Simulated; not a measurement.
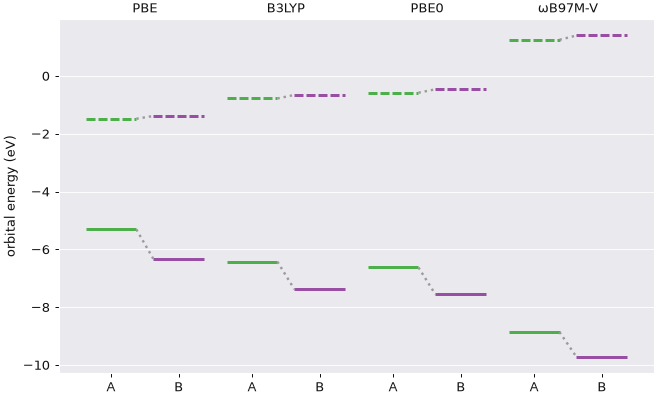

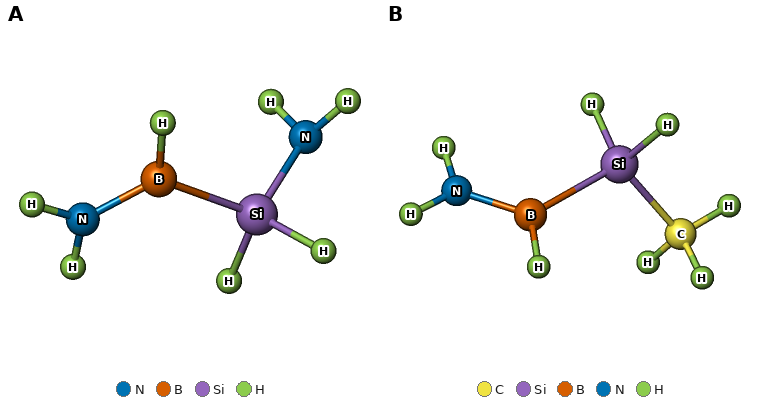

One change: A, BSiN₂H₇ (SMILES NB[SiH2]N), becomes B, CH₈BNSi (SMILES C[SiH2]BN). NH₂ on Si is replaced by CH₃. HOMO (solid) and LUMO (dashed) computed in def2-TZVPP at PBE0-D4/def2-TZVP geometries, both minima by their frequencies, gas phase. Empty levels above zero depend strongly on the basis.

What does the change do to HOMO and LUMO?

PBE: the HOMO falls by 1.02 eV, the LUMO rises by 0.10 eV, and the separation goes from 3.83 to 4.94 eV. B3LYP: the HOMO falls by 0.95 eV, the LUMO rises by 0.12 eV, and the separation goes from 5.65 to 6.72 eV. PBE0: the HOMO falls by 0.93 eV, the LUMO rises by 0.12 eV, and the separation goes from 6.05 to 7.10 eV. ωB97M-V: the HOMO falls by 0.86 eV, the LUMO rises by 0.15 eV, and the separation goes from 10.11 to 11.12 eV.

Do the functionals agree on the effect?

They agree on the direction for both levels; the HOMO shift lies between −1.02 and −0.86 eV and the LUMO shift between 0.10 and 0.15 eV, while the separations themselves differ by up to 6.3 eV between functionals.

Caveats: one conformer of each flexible molecule.
